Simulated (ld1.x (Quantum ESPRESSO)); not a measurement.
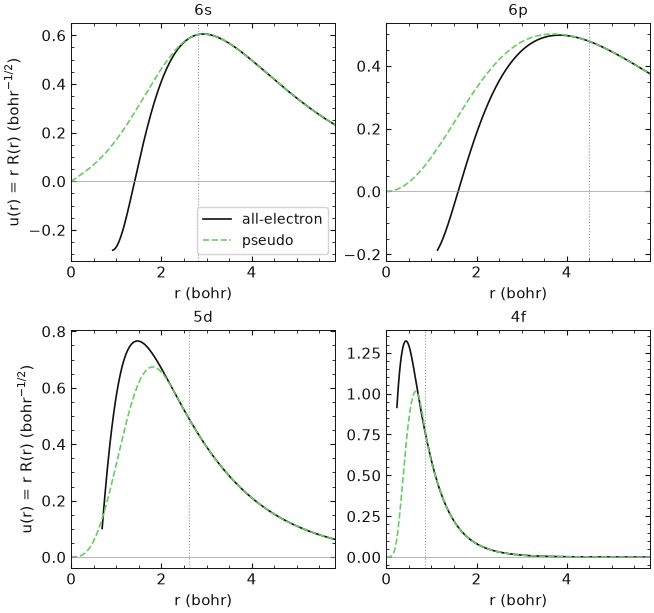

**Figure 1.** Pseudo-waves (dashed) against the all-electron radial functions (solid). Dotted lines mark the matching radii. The innermost oscillations of some all-electron curves aren't drawn. Pseudo-waves: 6s has no node; 6p has no node; 5d has no node; 4f has no node.

Pseudopotential generation for W (part 1 of 2)

Tungsten (W, Z = 74), core [Xe], reference valence 4f14 5d4 6s2 6p0, valence charge 20. Computed at this level: PAW potential, LDA (PZ), non-relativistic, made with ld1.x (Quantum ESPRESSO) 7.5.

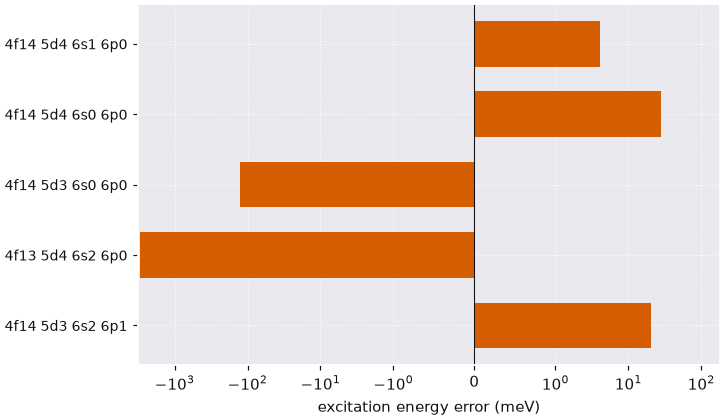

**Figure 2.** Errors, all-electron minus pseudo, of the energies of valence configurations relative to the unpolarised reference 4f14 5d4 6s2 6p0. Not all tests gave a result: test run stopped at test 6 of 9 (negative rho).

- Worst configuration: 4f13 5d4 6s2 6p0 (charge +1): the error is -2997 meV on an all-electron energy of +52.32 eV relative to the reference, or 5.7 %.
- Errors in meV: 4f14 5d4 6s1 6p0: +4.1; 4f14 5d4 6s0 6p0: +28; 4f14 5d3 6s0 6p0: -126; 4f13 5d4 6s2 6p0: -2997; 4f14 5d3 6s2 6p1: +21.
- Configurations within 10 meV and within 50 meV: 1 and 3 of 5. The potential isn't sound: its ghost test gives ghost state below the valence levels: s at -287.9 eV (p, d not tested); its overlap operator has a negative eigenvalue, -1.

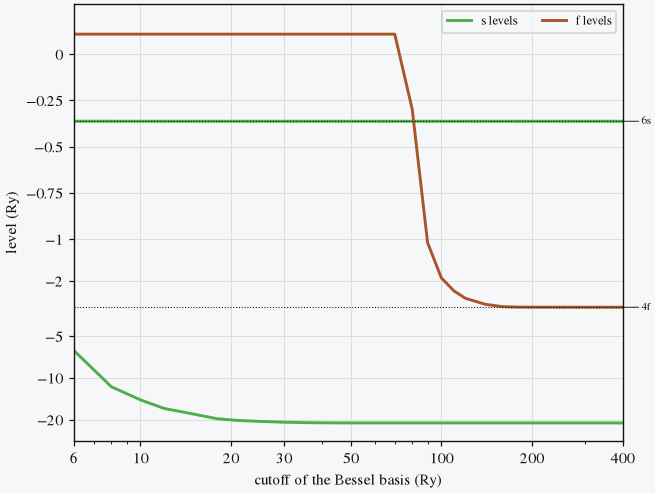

**Figure 3.** The pseudo-atom Hamiltonian at the reference potential is diagonalised in spherical Bessel functions (20 bohr box) up to the cutoff. Curves: the lowest levels of each channel that holds a bound state. Dotted lines: the all-electron valence levels.

- Ghost states: ghost state below the valence levels: s at -287.9 eV (p, d not tested). A ghost is a state of the pseudo-atom that lies below a valence level of its channel, or is bound in a channel without one, and matches no all-electron valence level; bound levels above the valence ones can be real empty states. In Ry: s -21.16.
- Onset of the ghost: the lowest s curve lies clearly below the lowest valence level of its channel already at the lowest cutoff, 6 Ry, and ends at -21.16 Ry.
- All-electron valence levels: 6s: -0.36 Ry; 4f: -3.1 Ry. The potential isn't sound: its overlap operator has a negative eigenvalue, -1.

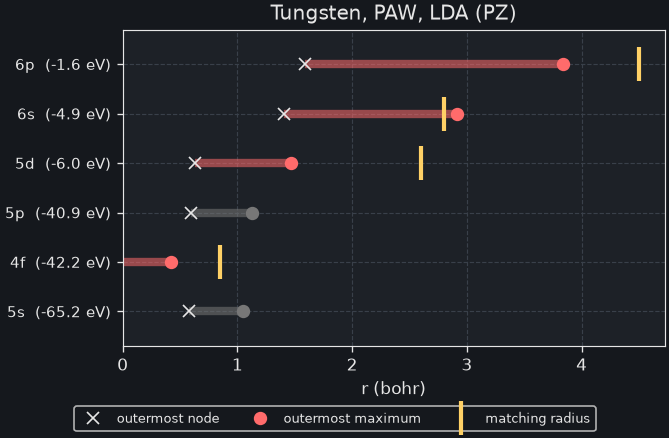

**Figure 4.** Outer shells of the all-electron reference atom: each bar runs from the outermost node (or the nucleus) to the outermost maximum of u(r); the tick is the radius chosen for the pseudo-wave. Shells without a tick have no pseudo-wave of their own. Levels, nodes and maxima are from ld1.x, non-relativistic.

- Radii against the shells: 4f: 0.85 bohr, outside the maximum; 5d: 2.60 bohr, outside the maximum; 6s: 2.80 bohr, between node and maximum; 6p: 4.50 bohr, outside the maximum.

These pictures come from the run below.

### Input file
```
 &input
   title='W', zed=74., rel=0, dft='PZ', iswitch=3,
   config='[Xe] 4f14 5d4 6s2 6p0',
   nld=4, rlderiv=4.90, eminld=-5.0, emaxld=5.0, deld=0.02
 /
 &inputp
   pseudotype=3, lpaw=.true., tm=.true., lloc=-1, rcloc=1.40,
   nlcc=.true., rcore=0.90,
   which_augfun='BESSEL', rmatch_augfun=0.60,
   file_pseudopw='W.UPF', file_wfcaegen='ae.wfc', file_wfcncgen='nc.wfc', file_beta='beta', file_chi='chi', file_wfcusgen='us.wfc'
 /
8
6S  1  0   2.00   0.00  2.45  2.80  0.0
6S  1  0   0.00   0.05  2.45  2.80  0.0
6P  2  1   0.00   0.00  3.30  4.50  0.0
6P  2  1   0.00   0.80  3.30  4.50  0.0
5D  3  2   4.00   0.00  1.60  2.60  0.0
5D  3  2   0.00   0.65  1.60  2.60  0.0
4F  4  3  14.00   0.00  0.80  0.85  0.0
4F  4  3   0.00  -2.80  0.80  0.85  0.0
 &test
   configts(1)='4f14 5d4 6s2 6p0'
 /
```

### Input of the test run
```
 &input
   title='W', zed=74., rel=0, dft='PZ', iswitch=2,
   config='[Xe] 4f14 5d4 6s2 6p0'
 /
 &test
   file_pseudo='W.UPF', nconf=10,
   configts(1)='4f14 5d4 6s2 6p0',
   configts(2)='4f14 5d4 6s1 6p0',
   configts(3)='4f14 5d4 6s0 6p0',
   configts(4)='4f14 5d3 6s0 6p0',
   configts(5)='4f13 5d4 6s2 6p0',
   configts(6)='4f14 5d3 6s2 6p1',
   configts(7)='4f14 5d5 6s1 6p0',
   configts(8)='4f14 5d3 6s2 6p0',
   configts(9)='4f14 5d4 6s2 6p0', lsdts(9)=1,
   configts(10)='4f14 5d4 6s1 6p0', lsdts(10)=1
 /
```

Launched with:
```bash
ld1.x < W.in > W.out
```

### Output
```
     Program LD1 v.7.5
     --------------------------- All-electron run ----------------------------

     W

     atomic number is 74.00
     dft =PZ   lsd =0 sic =0 latt =0  beta=0.20 tr2=1.0E-14
     Exchange-correlation= PZ
                           (   1   1   0   0   0   0   0)
     mesh =1273 r(mesh) =  99.08072 a.u. xmin = -7.00 dx = 0.01250
     1 Ry =  13.60569312 eV

     n l     nl                  e(Ry)          e(Ha)          e(eV)
     1 0     1S 1( 2.00)     -4682.0877     -2341.0438    -63703.0478
     2 0     2S 1( 2.00)      -769.7135      -384.8567    -10472.4856
     2 1     2P 1( 6.00)      -738.0292      -369.0146    -10041.3992
     3 0     3S 1( 2.00)      -175.7361       -87.8680     -2391.0114
     3 1     3P 1( 6.00)      -161.0048       -80.5024     -2190.5813
     4 0     4S 1( 2.00)       -35.1417       -17.5708      -478.1269
     4 1     4P 1( 6.00)       -28.9903       -14.4951      -394.4329
     3 2     3D 1(10.00)      -133.4502       -66.7251     -1815.6828
     5 0     5S 1( 2.00)        -4.7914        -2.3957       -65.1902
     5 1     5P 1( 6.00)        -3.0083        -1.5042       -40.9301
     4 2     4D 1(10.00)       -17.7594        -8.8797      -241.6293
     4 3     4F 1(14.00)        -3.1016        -1.5508       -42.1992
     5 2     5D 1( 4.00)        -0.4411        -0.2205        -6.0015
     6 0     6S 1( 2.00)        -0.3634        -0.1817        -4.9448
     6 1     6P 1( 0.00)        -0.1178        -0.0589        -1.6031

     final scf error:  3.0E-15 reached in  28 iterations

     Etot =  -30566.846780 Ry,  -15283.423390 Ha, -415883.137023 eV

     Ekin =   30555.751341 Ry,   15277.875670 Ha,  415732.175883 eV
     Encl =  -72808.174571 Ry,  -36404.087285 Ha, -990605.680053 eV
     Eh   =   12283.215580 Ry,    6141.607790 Ha,  167121.661745 eV
     Exc  =    -597.639130 Ry,    -298.819565 Ha,   -8131.294598 eV

     normalization and overlap integrals

     s(1S/1S) =  1.000000  <r> =   0.0205  <r2> =    0.0006  r(max) =   0.0135
     s(2S/2S) =  1.000000  <r> =   0.0865  <r2> =    0.0088  r(max) =   0.0740
     s(2P/2P) =  1.000000  <r> =   0.0732  <r2> =    0.0065  r(max) =   0.0576
     s(3S/3S) =  1.000000  <r> =   0.2199  <r2> =    0.0551  r(max) =   0.2036
     s(3P/3P) =  1.000000  <r> =   0.2099  <r2> =    0.0509  r(max) =   0.1913
     s(4S/4S) =  1.000000  <r> =   0.4904  <r2> =    0.2711  r(max) =   0.4588
     s(4P/4P) =  1.000000  <r> =   0.4974  <r2> =    0.2811  r(max) =   0.4588
     s(3D/3D) =  1.000000  <r> =   0.1840  <r2> =    0.0396  r(max) =   0.1508
     s(5S/5S) =  1.000000  <r> =   1.1689  <r2> =    1.5358  r(max) =   1.0470
     s(5P/5P) =  1.000000  <r> =   1.2955  <r2> =    1.9044  r(max) =   1.1286
     s(4D/4D) =  1.000000  <r> =   0.5139  <r2> =    0.3058  r(max) =   0.4531
     s(4F/4F) =  1.000000  <r> =   0.5889  <r2> =    0.4318  r(max) =   0.4204
     s(5D/5D) =  1.000000  <r> =   1.9769  <r2> =    4.7345  r(max) =   1.4673
     s(6S/6S) =  1.000000  <r> =   3.4959  <r2> =   13.9453  r(max) =   2.9181
     s(6P/6P) =  1.000000  <r> =   4.7859  <r2> =   26.6618  r(max) =   3.8418

     ------------------------ End of All-electron run ------------------------

     --------------------- Generating PAW atomic setup --------------------

      Generating local potential from pseudized AE potential:
      Matching radius rcloc =   1.4000

      Local pseudo, rcloc= 1.413 Estimated cut-off energy=    12.53 Ry

      Computing core charge for nlcc:

       r > 0.90 : true rho core
       r < 0.90 : rho core = a sin(br)/r    a=  15.79  b=   2.52

      Integrated core pseudo-charge :  12.70
      Wfc-us  6S rcutus= 2.776  Estimated cut-off energy=     5.64 Ry
      Wfc-us  6S rcutus= 2.776  Estimated cut-off energy=     6.20 Ry
      Wfc-us  6P rcutus= 4.464  Estimated cut-off energy=     3.86 Ry
      Wfc-us  6P rcutus= 4.464  Estimated cut-off energy=     7.40 Ry
      Wfc-us  5D rcutus= 2.575  Estimated cut-off energy=    17.65 Ry
      Wfc-us  5D rcutus= 2.575  Estimated cut-off energy=    30.02 Ry
      Wfc-us  4F rcutus= 0.857  Estimated cut-off energy=   216.75 Ry
      Wfc-us  4F rcutus= 0.857  Estimated cut-off energy=   219.13 Ry

     Required augmentation: BESSEL   radius:    0.600000
     Suggested rho cutoff for augmentation: 423.67 Ry

     Estimated PAW energy = -968.116071 Ryd

     The PAW screened D coefficients
     0.65612     0.65369     0.00000     0.00000     0.00000     0.00000
     0.00000     0.00000
     0.65369     0.65173     0.00000     0.00000     0.00000     0.00000
     0.00000     0.00000
     0.00000     0.00000     0.31777     0.43943     0.00000     0.00000
     0.00000     0.00000
     0.00000     0.00000     0.43943     0.63347     0.00000     0.00000
     0.00000     0.00000
     0.00000     0.00000     0.00000     0.00000    -0.08886     0.28796
     0.00000     0.00000
     0.00000     0.00000     0.00000     0.00000     0.28796     0.26838
     0.00000     0.00000
     0.00000     0.00000     0.00000     0.00000     0.00000     0.00000
   -13.06994    -7.05674
     0.00000     0.00000     0.00000     0.00000     0.00000     0.00000
    -7.05674    -3.99762

     The PAW descreened D coefficients (US)
    -2.79289    -2.86357     0.00000     0.00000     0.00000     0.00000
     0.00000     0.00000
    -2.86357    -2.92299     0.00000     0.00000     0.00000     0.00000
     0.00000     0.00000
     0.00000     0.00000    -6.37417    -7.89732     0.00000     0.00000
     0.00000     0.00000
     0.00000     0.00000    -7.89732   -10.69819     0.00000     0.00000
     0.00000     0.00000
     0.00000     0.00000     0.00000     0.00000    14.35638     2.98346
     0.00000     0.00000
     0.00000     0.00000     0.00000     0.00000     2.98346    -5.18461
     0.00000     0.00000
     0.00000     0.00000     0.00000     0.00000     0.00000     0.00000
     5.35076     3.07097
     0.00000     0.00000     0.00000     0.00000     0.00000     0.00000
     3.07097     3.00808

     ------------------- End of pseudopotential generation -------------------

     --------------------------- All-electron run ----------------------------

     W

     atomic number is 74.00
     dft = SLA  PZ   NOGX NOGC   lsd =0 sic =0 latt =0  beta=0.20 tr2=1.0E-14
     Exchange-correlation=  SLA  PZ   NOGX NOGC
                           (   1   1   0   0   0   0   0)
     mesh =1273 r(mesh) =  99.08072 a.u. xmin = -7.00 dx = 0.01250
     1 Ry =  13.60569312 eV

     n l     nl                  e(Ry)          e(Ha)          e(eV)
     1 0     1S 1( 2.00)     -4682.0877     -2341.0438    -63703.0478
     2 0     2S 1( 2.00)      -769.7135      -384.8567    -10472.4856
     2 1     2P 1( 6.00)      -738.0292      -369.0146    -10041.3992
     3 0     3S 1( 2.00)      -175.7361       -87.8680     -2391.0114
     3 1     3P 1( 6.00)      -161.0048       -80.5024     -2190.5813
     4 0     4S 1( 2.00)       -35.1417       -17.5708      -478.1269
     4 1     4P 1( 6.00)       -28.9903       -14.4951      -394.4329
     3 2     3D 1(10.00)      -133.4502       -66.7251     -1815.6828
     5 0     5S 1( 2.00)        -4.7914        -2.3957       -65.1902
     5 1     5P 1( 6.00)        -3.0083        -1.5042       -40.9301
     4 2     4D 1(10.00)       -17.7594        -8.8797      -241.6293
     4 3     4F 1(14.00)        -3.1016        -1.5508       -42.1992
     5 2     5D 1( 4.00)        -0.4411        -0.2205        -6.0015
     6 0     6S 1( 2.00)        -0.3634        -0.1817        -4.9448
     6 1     6P 1( 0.00)        -0.1178        -0.0589        -1.6031

     final scf error:  3.0E-15 reached in  28 iterations

     Etot =  -30566.846780 Ry,  -15283.423390 Ha, -415883.137023 eV

     Ekin =   30555.751341 Ry,   15277.875670 Ha,  415732.175883 eV
     Encl =  -72808.174571 Ry,  -36404.087285 Ha, -990605.680053 eV
     Eh   =   12283.215580 Ry,    6141.607790 Ha,  167121.661745 eV
     Exc  =    -597.639130 Ry,    -298.819565 Ha,   -8131.294598 eV

     normalization and overlap integrals

     s(1S/1S) =  1.000000  <r> =   0.0205  <r2> =    0.0006  r(max) =   0.0135
     s(2S/2S) =  1.000000  <r> =   0.0865  <r2> =    0.0088  r(max) =   0.0740
     s(2P/2P) =  1.000000  <r> =   0.0732  <r2> =    0.0065  r(max) =   0.0576
     s(3S/3S) =  1.000000  <r> =   0.2199  <r2> =    0.0551  r(max) =   0.2036
     s(3P/3P) =  1.000000  <r> =   0.2099  <r2> =    0.0509  r(max) =   0.1913
     s(4S/4S) =  1.000000  <r> =   0.4904  <r2> =    0.2711  r(max) =   0.4588
     s(4P/4P) =  1.000000  <r> =   0.4974  <r2> =    0.2811  r(max) =   0.4588
     s(3D/3D) =  1.000000  <r> =   0.1840  <r2> =    0.0396  r(max) =   0.1508
     s(5S/5S) =  1.000000  <r> =   1.1689  <r2> =    1.5358  r(max) =   1.0470
     s(5P/5P) =  1.000000  <r> =   1.2955  <r2> =    1.9044  r(max) =   1.1286
     s(4D/4D) =  1.000000  <r> =   0.5139  <r2> =    0.3058  r(max) =   0.4531
     s(4F/4F) =  1.000000  <r> =   0.5889  <r2> =    0.4318  r(max) =   0.4204
     s(5D/5D) =  1.000000  <r> =   1.9769  <r2> =    4.7345  r(max) =   1.4673
     s(6S/6S) =  1.000000  <r> =   3.4959  <r2> =   13.9453  r(max) =   2.9181
     s(6P/6P) =  1.000000  <r> =   4.7859  <r2> =   26.6618  r(max) =   3.8418

     ------------------------ End of All-electron run ------------------------

     Computing logarithmic derivative in   4.90230
     Computing logarithmic derivative in   4.90230
     Computing the partial wave expansion
     R is outside the sphere for l=    0 j= 0.00
     R is outside the sphere for l=    0 j= 0.00
     R is outside the sphere for l=    1 j= 0.00
     R is outside the sphere for l=    1 j= 0.00
     R is outside the sphere for l=    2 j= 0.00
     R is outside the sphere for l=    2 j= 0.00
     R is outside the sphere for l=    3 j= 0.00
     R is outside the sphere for l=    3 j= 0.00

     ---------------------- Testing the pseudopotential ----------------------

     W

     atomic number is 74.00   valence charge is 20.00
     dft = SLA  PZ   NOGX NOGC   lsd =0 sic =0 latt =0  beta=0.20 tr2=1.0E-14
     mesh =1273 r(mesh) =  99.08072 xmin = -7.00 dx = 0.01250

     n l     nl             e AE (Ry)        e PS (Ry)    De AE-PS (Ry)
     4 3     4F   1(14.00)       -3.10158       -3.10159        0.00000
     3 2     5D   1( 4.00)       -0.44110       -0.44111        0.00001
     1 0     6S   1( 2.00)       -0.36344       -0.36344        0.00001
     2 1     6P   1( 0.00)       -0.11783       -0.11783        0.00000

     eps = 2.6E-15  iter =  6

     Etot =  -30566.846780 Ry,  -15283.423390 Ha, -415883.137023 eV
     Etotps =  -968.116196 Ry,    -484.058098 Ha,  -13171.891876 eV

     Ekin =    1117.759472 Ry,     558.879736 Ha,   15207.892360 eV
     Encl =   -1896.203133 Ry,    -948.101566 Ha,  -25799.157921 eV
     Ehrt =     407.966603 Ry,     203.983301 Ha,    5550.668401 eV
     Ecxc =    -597.639138 Ry,    -298.819569 Ha,   -8131.294716 eV
     (Ecc =     -19.178274 Ry,      -9.589137 Ha,    -260.933704 eV)

     ---------------------- End of pseudopotential test ----------------------
```

### Output of the test run (extracts)
```
     ---------------------- Testing the pseudopotential ----------------------

     W

     atomic number is 74.00   valence charge is 20.00
     dft =SLA  PZ   NOGX NOGC   lsd =0 sic =0 latt =0  beta=0.20 tr2=1.0E-14
     mesh =1273 r(mesh) =  99.08072 xmin = -7.00 dx = 0.01250

     n l     nl             e AE (Ry)        e PS (Ry)    De AE-PS (Ry)
     4 3     4F   1(14.00)       -3.10158       -3.10159        0.00000
     3 2     5D   1( 4.00)       -0.44110       -0.44111        0.00001
     1 0     6S   1( 2.00)       -0.36344       -0.36344        0.00001
     2 1     6P   1( 0.00)       -0.11783       -0.11783        0.00000

     eps = 3.9E-16  iter =  6

     Etot =  -30566.846780 Ry,  -15283.423390 Ha, -415883.137022 eV
     Etotps =  -968.116200 Ry,    -484.058100 Ha,  -13171.891930 eV

     Ekin =    1117.759474 Ry,     558.879737 Ha,   15207.892383 eV
     Encl =   -1896.203140 Ry,    -948.101570 Ha,  -25799.158026 eV
     Ehrt =     407.966605 Ry,     203.983303 Ha,    5550.668433 eV
     Ecxc =    -597.639139 Ry,    -298.819569 Ha,   -8131.294720 eV
     (Ecc =     -19.178274 Ry,      -9.589137 Ha,    -260.933704 eV)

     ---------------------- End of pseudopotential test ----------------------

     ---------------------- Testing the pseudopotential ----------------------

     W

     atomic number is 74.00   valence charge is 20.00
     dft =SLA  PZ   NOGX NOGC   lsd =0 sic =0 latt =0  beta=0.20 tr2=1.0E-14
     mesh =1273 r(mesh) =  99.08072 xmin = -7.00 dx = 0.01250

     n l     nl             e AE (Ry)        e PS (Ry)    De AE-PS (Ry)
     4 3     4F   1(14.00)       -3.62787       -3.61594       -0.01193  !
     3 2     5D   1( 4.00)       -0.95391       -0.95408        0.00018
     1 0     6S   1( 1.00)       -0.80681       -0.80610       -0.00071
     2 1     6P   1( 0.00)       -0.50401       -0.50143       -0.00258

     eps = 4.3E-15  iter = 14

     Etot =  -30566.265906 Ry,  -15283.132953 Ha, -415875.233839 eV
     Etotps =  -967.535626 Ry,    -483.767813 Ha,  -13163.992815 eV
     dEtot_ae =       0.580873 Ry
     dEtot_ps =       0.580574 Ry,   Delta E=       0.000299 Ry

     Ekin =    1117.948950 Ry,     558.974475 Ha,   15210.470341 eV
     Encl =   -1886.124659 Ry,    -943.062330 Ha,  -25662.033307 eV
     Ehrt =     397.946922 Ry,     198.973461 Ha,    5414.343705 eV
     Ecxc =    -597.306839 Ry,    -298.653420 Ha,   -8126.773555 eV
     (Ecc =     -19.178274 Ry,      -9.589137 Ha,    -260.933704 eV)

     ---------------------- End of pseudopotential test ----------------------
```

(Continued in part 2.) Outcome of the run: generated, but the overlap operator is not positive, so unusable.

The calculation behind this needed 1.9 s on one thread (processor not recorded).
